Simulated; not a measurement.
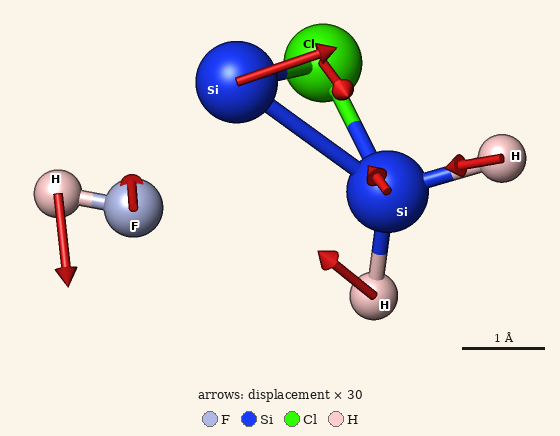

This is a relaxation of Si$_{2}$H$_{3}$ClF (charge +1). The starting structure is drawn; red arrows show the displacements, magnified 30 times. The two geometries are superimposed by the best rigid fit.

Style: ball-and-stick. Shown face on.

Theory: RKS PBE0-D4/def2-TZVP.

Input file:
```yaml
crystal:
  periodic: [false, false, false]
  atoms:
    - {symbol: F, position_ang: [-1.678289, -1.562186, 0.287044]}
    - {symbol: Si, position_ang: [-1.241403, 0.523438, -0.034471]}
    - {symbol: Si, position_ang: [1.042211, -0.010326, 0.432012]}
    - {symbol: Cl, position_ang: [0.303107, -0.030123, -1.699331]}
    - {symbol: H, position_ang: [-2.527494, -1.907269, 0.030393]}
    - {symbol: H, position_ang: [2.097039, 1.048800, 0.471479]}
    - {symbol: H, position_ang: [1.504432, -1.411835, 0.681809]}
basis:
  gaussian: {orbitals: def2-TZVP}
total_charge: 1
hamiltonian: {xc: pbe0, dispersion: d4}
relax: {f_tol: 0.005, max_steps: 200}
```

Command:
```bash
dft run in.yaml --threads 2 --pin off --events-out ev --progress --plain --max-ram 4352MiB
```

### What happened in the run?

Over 7 geometry steps the energy falls by 0.043 eV. The largest force component goes from 0.77 to 0.0024 eV/Å. Si2 moves most after the best rigid fit: 0.044 Å. By element the largest moves are Si 0.044 Å, Cl 0.039 Å, H 0.039 Å, F 0.032 Å. Near-neighbour distances that change, for instance: Si2–Cl4 2.337 → 2.284 Å, Si3–Cl4 2.256 → 2.203 Å, F1–Si2 2.155 → 2.190 Å, Si2–Si3 2.391 → 2.357 Å.

Time and hardware: the PBE0-D4/def2-TZVP run behind this (7 atoms in its input) needed 33 s of wall time on 2 threads of Arm Neoverse V1. The host was shared with other jobs. The program was a development build.
